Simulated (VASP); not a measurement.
**How biaxial strain in the (001) plane changes Ir**

Wanted: the elastic response of Ir to biaxial strain in the (001) plane, with a fit that predicts a row left out.

Calculated with VASP 6.6.1; PBEsol; plane waves and PAW (Ir), in the first sound run; inputs show where later runs differ.

## (1) The starting structure

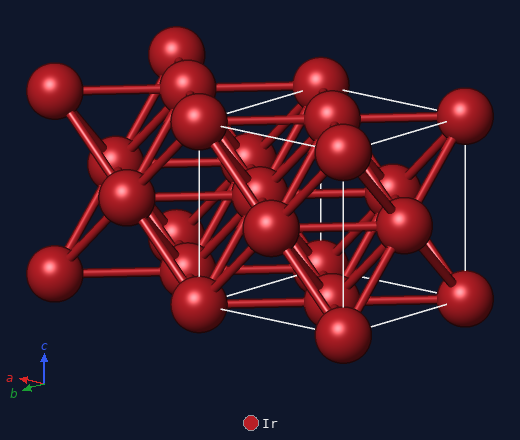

The starting structure, seen from a free direction (iridium red). 2×1×1 cells are drawn. This picture shows the conventional cell, with its axes. Some periodic images of atoms are drawn too.

Structure file:

```cif
data_structure
_symmetry_space_group_name_H-M 'Fm-3m'
_symmetry_Int_Tables_number 225
_cell_length_a 3.8400
_cell_length_b 3.8400
_cell_length_c 3.8400
_cell_angle_alpha 90.000
_cell_angle_beta 90.000
_cell_angle_gamma 90.000
_cell_volume 56.62
loop_
_atom_site_label
_atom_site_type_symbol
_atom_site_symmetry_multiplicity
_atom_site_Wyckoff_symbol
_atom_site_fract_x
_atom_site_fract_y
_atom_site_fract_z
_atom_site_occupancy
Ir1 Ir 4 a 0.00000 0.00000 0.00000 1
```

## (2) Relax the crystal, PBEsol

The series starts from the cell that this level prefers, so that zero strain is near zero stress.

Level: PBEsol; plane waves and PAW (Ir).

File INCAR:

```
SYSTEM = Ir
PREC = Accurate
ENCUT = 450
EDIFF = 1E-07
NELM = 120
ISMEAR = 1
SIGMA = 0.15
LREAL = .FALSE.
ALGO = Normal
GGA = PS
NBANDS = 10
LASPH = .TRUE.
LORBIT = 11
LWAVE = .FALSE.
LCHARG = .FALSE.
KPAR = 8
IBRION = 2
NSW = 40
ISIF = 3
EDIFFG = -0.005
POTIM = 0.4
```

File POSCAR:

```
Ir
1.0
    0.0000000000      1.9200000000      1.9200000000
    1.9200000000      0.0000000000      1.9200000000
    1.9200000000      1.9200000000      0.0000000000
Ir
1
Direct
    0.0000000000      0.0000000000      0.0000000000
```

File KPOINTS:

```
Automatic mesh
0
Gamma
26 26 26
0 0 0
```

PAW data sets: Ir (PBE family, release 64).

Launch:

```bash
$ mpirun -np 8 vasp_std
```

Output:

```text
[banner, memory and clock lines left out]
running    8 mpi-ranks, on    1 nodes
[...]
|                                                                             |
|           W    W    AA    RRRRR   N    N  II  N    N   GGGG   !!!           |
|           W    W   A  A   R    R  NN   N  II  NN   N  G    G  !!!           |
|           W    W  A    A  R    R  N N  N  II  N N  N  G       !!!           |
|           W WW W  AAAAAA  RRRRR   N  N N  II  N  N N  G  GGG   !            |
|           WW  WW  A    A  R   R   N   NN  II  N   NN  G    G                |
|           W    W  A    A  R    R  N    N  II  N    N   GGGG   !!!           |
|                                                                             |
|     For optimal performance we recommend to set                             |
|       NCORE = 2 up to number-of-cores-per-socket                            |
|     NCORE specifies how many cores store one orbital (NPAR=cpu/NCORE).      |
|     This setting can greatly improve the performance of VASP for DFT.       |
[...]
DAV:   6    -0.981721467507E+01   -0.12792E-05   -0.60664E-07 12378   0.449E-03    0.202E-04
DAV:   7    -0.981721466853E+01    0.65401E-08   -0.10255E-08  5884   0.849E-04
   2 F= -.98172147E+01 E0= -.98171977E+01  d E =0.369888E-02
 trial-energy change:    0.003699  1 .order    0.003786   -0.003701    0.011272
 step:   0.2538(harm=  0.2472)  dis= 0.00000  next Energy=    -9.821385 (dE=-0.471E-03)
[...]
N       E                     dE             d eps       ncg     rms          rms(c)
DAV:   1    -0.983297977999E+01   -0.15765E-01   -0.39138E-01 11092   0.892E+00    0.104E+00
DAV:   2    -0.982258105908E+01    0.10399E-01   -0.23722E-02 11222   0.188E+00    0.389E-01
DAV:   3    -0.982139147055E+01    0.11896E-02   -0.46710E-03 12350   0.743E-01    0.113E-01
DAV:   4    -0.982138734283E+01    0.41277E-05   -0.10947E-04 11952   0.969E-02    0.130E-02
DAV:   5    -0.982138923611E+01   -0.18933E-05   -0.33662E-06 13742   0.106E-02    0.330E-03
DAV:   6    -0.982138943985E+01   -0.20373E-06   -0.54185E-08  8872   0.193E-03    0.134E-04
DAV:   7    -0.982138943786E+01    0.19913E-08   -0.16470E-09  5366   0.443E-04
   3 F= -.98213894E+01 E0= -.98213857E+01  d E =-.475893E-03
[...]
reached required accuracy - stopping structural energy minimisation
```

It took 9.4 s on 8 MPI ranks of Intel Xeon 6975P-C (Granite Rapids), shared host; peak memory 1.4 GiB; 70 s of CPU time.

The logs omit lines about the potential files and the build; timing stands in the text.

Parts of OUTCAR (step 2):

```text
  Total       -0.0000283     -0.0000283     -0.0000283     -0.0000000      0.0000000      0.0000000
  in kB       -0.0032239     -0.0032239     -0.0032239     -0.0000000      0.0000000      0.0000000
  external PRESSURE =      -0.0032239 kB  Pullay stress =       0.0000000 kB

 POSITION                                       TOTAL-FORCE (eV/Angst)
 -----------------------------------------------------------------------------------
      0.00000      0.00000      0.00000         0.000000      0.000000      0.000000
 -----------------------------------------------------------------------------------
    total drift:                                0.000000      0.000000     -0.000000

  FREE ENERGIE OF THE ION-ELECTRON SYSTEM (eV)
  ---------------------------------------------------
  free  energy   TOTEN  =        -9.8213894379 eV

  energy  without entropy=       -9.8213780887  energy(sigma->0) =       -9.82138565

 reached required accuracy - stopping structural energy minimisation

[... 3 further parts left out ...]
[key lines of the parts left out:]
E-fermi :  10.3099
```

This run gave:

| Quantity | Value |
| --- | --- |
| energy(sigma→0) of the program | -9.8214 eV |
| stress, compression positive | xx, yy, zz 0.00, 0.00, 0.00 GPa |
| volume | 14.082 Å³ |
| ionic steps | 3 |

## (3) Strain along the normal, PBEsol

One member in full: the plane is strained by 0.5 %, and the strain along the normal is moved by secant steps until the normal stress is under 0.012 GPa or five steps are spent; the atoms relax at each step.

This step took 4 runs, each at a new trial strain with the atoms of the one before; the last is shown.

Level: PBEsol; plane waves and PAW (Ir).

Changes to INCAR since step 2:

```diff
@@ -15,7 +15,7 @@
 LCHARG = .FALSE.
-KPAR = 8
-IBRION = 2
-NSW = 40
-ISIF = 3
-EDIFFG = -0.005
-POTIM = 0.4
+KPAR = 2
+IBRION = 1
+NSW = 25
+ISIF = 2
+EDIFFG = -0.004
+POTIM = 0.3
```

File POSCAR:

```
Ir
1.0
    0.0000000000      1.9262213950      1.9090428030
    1.9262213950      0.0000000000      1.9090428030
    1.9262213950      1.9262213950      0.0000000000
Ir
1
Direct
    0.0000000000      0.0000000000      0.0000000000
```

KPOINTS is that of step 2.

Launch:

```bash
$ mpirun -np 2 vasp_std
```

Output:

```text
[banner, memory and clock lines left out]
running    2 mpi-ranks, on    1 nodes
[...]
[... a notice as in an earlier step ...]

 LDA part: xc-table for (Slater+PW92), standard interpolation
 POSCAR, INCAR and KPOINTS ok, starting setup
[...]
entering main loop
       N       E                     dE             d eps       ncg     rms          rms(c)
DAV:   1     0.416026946751E+02    0.41603E+02   -0.39904E+03 27408   0.722E+02
DAV:   2    -0.966161040832E+01   -0.51264E+02   -0.48267E+02 27338   0.184E+02
DAV:   3    -0.104485119065E+02   -0.78690E+00   -0.78504E+00 31222   0.275E+01
DAV:   4    -0.104554172116E+02   -0.69053E-02   -0.69041E-02 30118   0.243E+00
[...]
DAV:  10    -0.981986500832E+01    0.12219E-04   -0.17750E-05 38886   0.467E-02    0.200E-02
DAV:  11    -0.981986662055E+01   -0.16122E-05   -0.12467E-06 29206   0.729E-03    0.230E-03
DAV:  12    -0.981986664861E+01   -0.28064E-07   -0.22201E-08 18188   0.157E-03
   1 F= -.98198666E+01 E0= -.98198734E+01  d E =-.981987E+01
 BRION: g(F)=  0.229E-63 g(S)=  0.000E+00
 reached required accuracy - stopping structural energy minimisation
```

The job ended after 28 s (2 MPI ranks; peak memory 0.51 GiB).

OUTCAR, selected parts (step 3):

```text
  Total       -0.3035183     -0.3035183      0.0000121      0.0000000      0.0000000      0.0000000
  in kB      -34.3271274    -34.3271274      0.0013639      0.0000000      0.0000000      0.0000000
  external PRESSURE =     -22.8842969 kB  Pullay stress =       0.0000000 kB

 POSITION                                       TOTAL-FORCE (eV/Angst)
 -----------------------------------------------------------------------------------
      0.00000      0.00000      0.00000        -0.000000      0.000000      0.000000
 -----------------------------------------------------------------------------------
    total drift:                                0.000000      0.000000      0.000000

  FREE ENERGIE OF THE ION-ELECTRON SYSTEM (eV)
  ---------------------------------------------------
  free  energy   TOTEN  =        -9.8198666486 eV

  energy  without entropy=       -9.8198869136  energy(sigma->0) =       -9.81987340

[... 1 part as in an earlier step ...]

[... 3 further parts left out ...]
[key lines of the parts left out:]
E-fermi :  10.2047
```

This run gave:

* energy(sigma→0) of the program: -9.8199 eV
* stress, compression positive: xx, yy, zz -3.43, -3.43, 0.00 GPa
* ionic steps: 1

## (4) The whole series

The other members went through these steps as far as the tables show, with the same cutoff and, step by step, the same mesh; 32 runs are not shown. The session took 0.56 core hours (wall time by ranks) on a shared machine.

| in-plane strain (%) | strain along the normal (%) | in-plane stress, tension positive (GPa) | energy above the unstrained row (meV/atom) |
| --- | --- | --- | --- |
| -2.000 | 1.656 | -15.418 | 26.345 |
| -1.500 | 1.231 | -11.298 | 14.666 |
| -1.000 | 0.810 | ? | ? |
| -0.500 | 0.401 | -3.610 | 1.615 |
| 0 | 0.000 | -0.001 | 0.000 |
| 0.500 | -0.396 | 3.433 | 1.472 |
| 1.000 | -0.790 | 6.687 | 5.877 |
| 1.500 | -1.184 | 9.758 | 13.081 |
| 2.000 | -1.578 | 12.647 | 22.919 |

## (5) Stress from the known rows

Fitting a parabola to the 8 known rows (e: strain in %) gives stress = − 0.3461 e² + 7.019 e + 0.002965 in GPa; the residuals are 0.0090 GPa r.m.s.

For the withheld row, e = -1, the fit gives -7.362 GPa.

## (6) Checking the prediction

The calculation gives -7.380 GPa, so the prediction is 0.018 GPa too high, more than twice the residual of the fit.

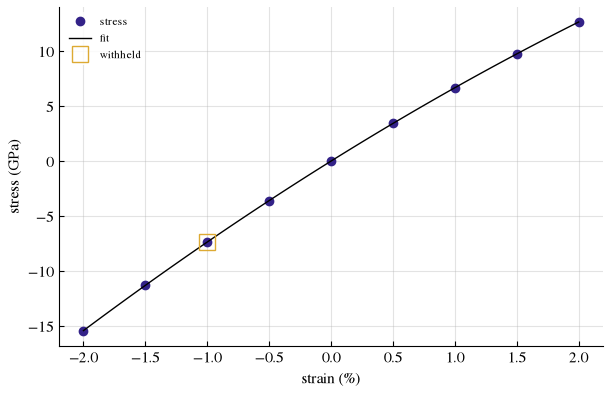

The rows, the fit and the withheld row.

Slopes at zero strain, from cubics through all rows: strain ratio -0.798, stress over strain 704 GPa.

## (7) What came out

```yaml
error_of_the_predicted_stress: 0.018 GPa
ratio_of_normal_to_in_plane_strain: -0.798
biaxial_modulus: 704 GPa
```

In words: As a check, the curvature of the energy gives 703 GPa for the same modulus (energy per volume = M × strain²), 0 % from the slope of the stress. These are static values: temperature and zero-point motion are left out. In a metal the slopes also depend on mesh and smearing, which were held through the series.

[Lines on the potential files, build, host, timing and source positions are cut from VASP's logs without a mark.]

[Logs are printed without paths, hosts, clocks, repeated set-up lines and the standing remarks that a program may print on its own settings, such as how far it seeks lower states.]

[Hosts, paths, dates, database ids (printed as entryN), source tags and the programs' standing remarks are cut or masked in the printed files.]

[In band tables of VASP the shares of atoms and orbitals are scaled to a sum of 1 inside the atoms' spheres.]
